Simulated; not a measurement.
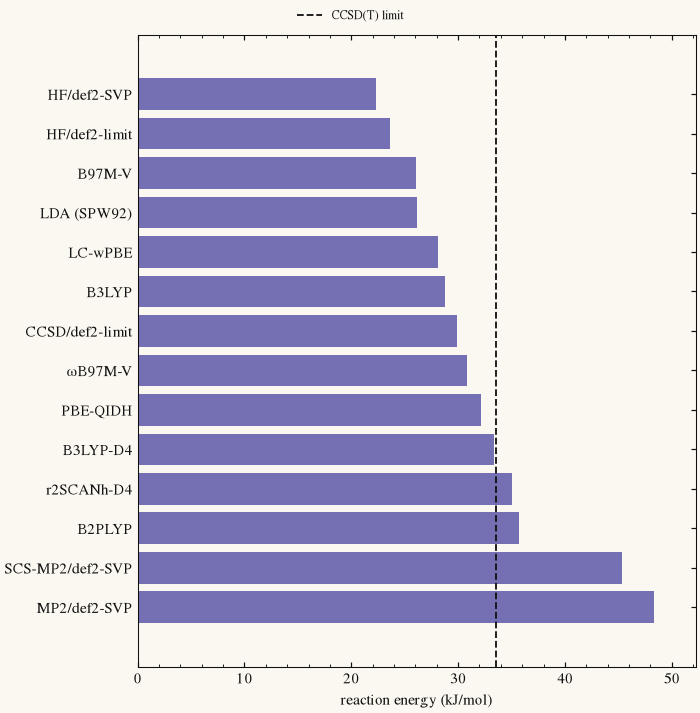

Electronic reaction energy of GaH₃SeO₂ ([OH][Ga]([OH])[SeH]) + H₂ ([H][H]) → GaH₃SeO ([OH][GaH][SeH]) + H₂O (O) (SMILES in brackets) at several levels (functionals in def2-TZVPP unless a basis is named), isolated molecules at PBE0-D4 triple-zeta geometries, minima by their frequencies, no zero-point or thermal terms. The line is frozen-core CCSD(T) at the basis limit (MP2 extrapolated from triple and quadruple zeta, plus CCSD(T) less MP2 in a smaller set). PBE-QIDH and B2PLYP hold a correlation term that converges slowly with the basis, so part of the distance to the limit is basis error. No dispersion term is added to LC-wPBE, B3LYP, PBE-QIDH and B2PLYP. The distance of HF/def2-SVP, SCS-MP2/def2-SVP and MP2/def2-SVP to the limit includes basis error.

What do zero-point energy and temperature add?

Answer. Zero-point change 12.3 kJ/mol; at 298.15 K and 1 bar the CCSD(T) limit plus thermal terms gives an enthalpy of reaction of 43.2 and a free energy of 35.5 kJ/mol (harmonic PBE0-D4 modes, ideal gas).

Give the values.

Answer.
| level | kJ/mol | less CCSD(T) limit |
| --- | --- | --- |
| HF/def2-SVP | 22.3 | −11.2 |
| HF/def2-limit | 23.6 | −9.9 |
| B97M-V | 26.1 | −7.4 |
| LDA (SPW92) | 26.2 | −7.3 |
| LC-wPBE | 28.1 | −5.4 |
| B3LYP | 28.8 | −4.7 |
| CCSD/def2-limit | 29.9 | −3.6 |
| ωB97M-V | 30.8 | −2.7 |
| PBE-QIDH | 32.2 | −1.3 |
| B3LYP-D4 | 33.4 | −0.1 |
| r2SCANh-D4 | 35.0 | 1.5 |
| B2PLYP | 35.7 | 2.2 |
| SCS-MP2/def2-SVP | 45.3 | 11.8 |
| MP2/def2-SVP | 48.4 | 14.9 |
| CCSD(T) limit | 33.5 | 0.0 |

Note: no scalar relativity up to krypton; outer-core shells are correlated without core-valence functions, which makes the correlated values less sure.
